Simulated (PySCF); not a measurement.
**CH3BCl2, SMILES `CB(Cl)Cl`: what the electrons do**

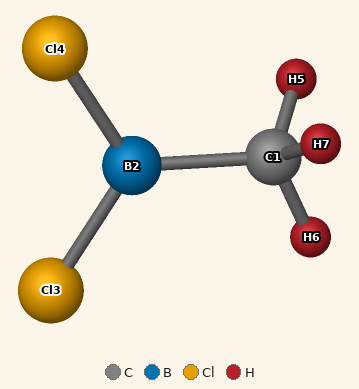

The molecule, with its atoms numbered as below. No frequency check shows the geometry to be a minimum.

Cartesian coordinates (Å):

```
C1      -0.0294    1.8857    0.0003
B2       0.0015    0.3052    0.0003
Cl3      1.4841   -0.5625   -0.0001
Cl4     -1.4642   -0.5963   -0.0000
H5      -0.5595    2.2657   -0.8730
H6       0.9623    2.3287    0.0061
H7      -0.5709    2.2662    0.8643
```

## 1. Bonding charge

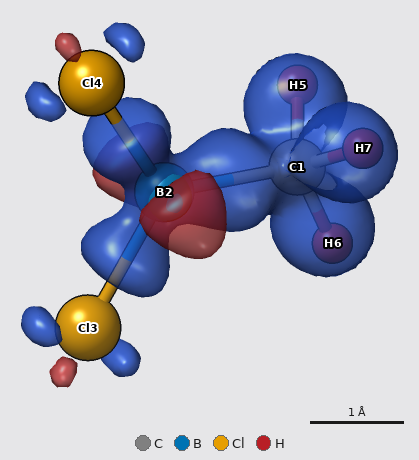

Deformation density (molecule less spherical, spin-averaged free atoms at the same positions), surfaces at ±0.1 e/Å³; blue: gain, red: loss.

Method: ωB97X/def2-TZVP; geometry: GFN2-xTB; program: PySCF.

How much density has each bond gained at its critical point, relative to the free atoms?

Answer. C1–H6: +0.72 e/Å³ at the bond critical point (bond length 1.09 Å, Mayer order 1.0). C1–H7 and C1–H5: +0.69 e/Å³ at the bond critical point (bond length 1.09 Å, Mayer order 0.9). C1–B2: +0.52 e/Å³ at the bond critical point (bond length 1.58 Å, Mayer order 1.0). B2–Cl3: +0.26 e/Å³ at the bond critical point (bond length 1.72 Å, Mayer order 1.3). B2–Cl4: +0.26 e/Å³ at the bond critical point (bond length 1.72 Å, Mayer order 1.3). In all, 1.6 electrons gather in the regions of gain relative to the promolecule.

Where do the Hirshfeld charges lie?

Answer. The highest Hirshfeld charge is on B2 (+0.18 e), the lowest on C1 (−0.22 e).

## 2. Local ionisation energy

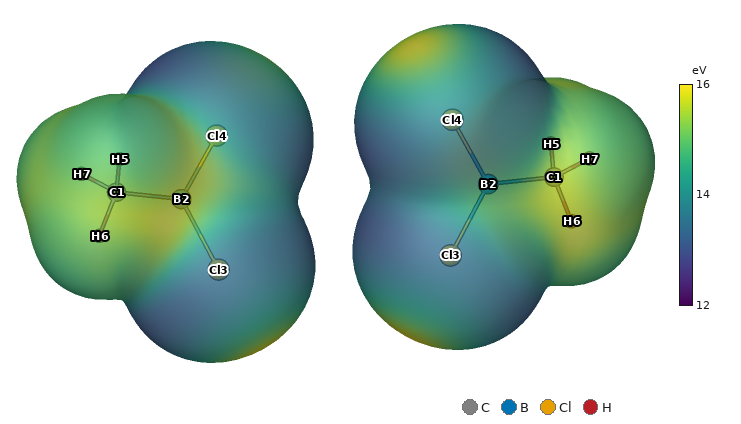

Average local ionisation energy on the surface of electron density 0.001 a.u. (back view left, front view right).

Where are the most loosely bound electrons on this surface?

Answer. The lowest value is 13.0 eV, 2.1 Å from Cl4, and at like points elsewhere. Further minima include 13.0 eV, 2.1 Å from Cl4; 13.0 eV, 2.1 Å from Cl3; 14.6 eV, 1.4 Å from H6. For comparison, the highest occupied orbital lies at −11.4 eV.

What volume does the surface enclose, and what is the dipole moment?

Answer. About 106 Å³; the dipole moment is 1.3 D.

## 3. In an electric field

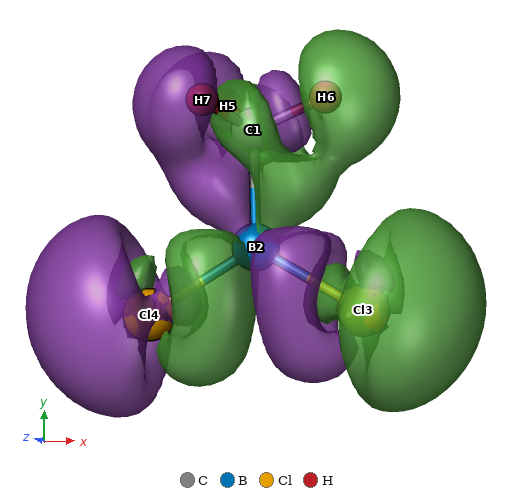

Change of the electron density in a uniform field of 0.21 V/Å, surfaces at ±0.001 e/Å³ (purple: gain, green: loss).

Computed with PySCF, ωB97X/def2-TZVP, geometry: GFN2-xTB. A basis without diffuse functions makes polarisabilities too small.

Along which Cartesian direction does the field point?

Answer. Along +x: electrons gather on the −x side, against the field.

How large is the response?

Answer. The induced dipole is 0.58 D (along the field); α along this axis, from the fields in both directions, is 57 bohr³ (8.5 Å³).

Which atoms gain and lose the most charge?

Answer. Electrons gather most on Cl4 (Hirshfeld charge changes by −0.018 e) and leave Cl3 most (+0.018 e); 0.051 electrons are displaced in all.

## 4. Removing or adding an electron

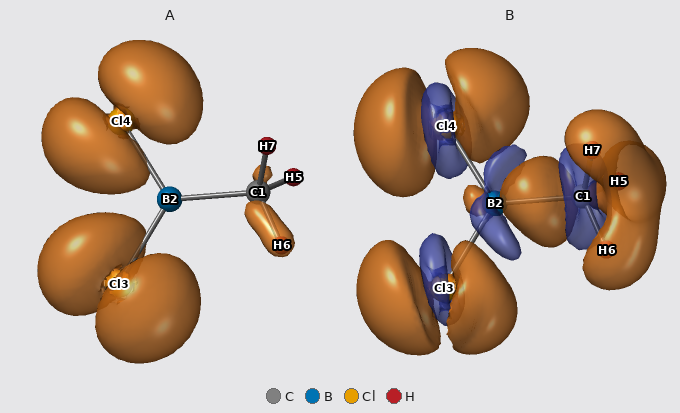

The Fukui function f⁻ from two separate SCF calculations and the density of the HOMO, at ±0.015 e/Å³ (orange positive, blue negative).

Computed with PySCF, ωB97X/def2-TZVP, geometry: GFN2-xTB.

Which panel is which, and how good is the frozen-orbital picture?

Answer. B is f⁻ (it has negative regions), A the HOMO density. The HOMO lies on Cl3 (48 %) and Cl4 (44 %); f⁻ (Hirshfeld-condensed) is largest on Cl4 (0.35) and Cl3 (0.26); the vertical ionisation energy is 11.57 eV (the stability of the cation's solution wasn't checked). Relaxation shifts 31 % of the electron between atoms. The orbital energy is −11.41 eV.

The PySCF runs shown took 17 s, 38 s and 110 s on 1 thread of Arm Neoverse V1, with other jobs on the host.
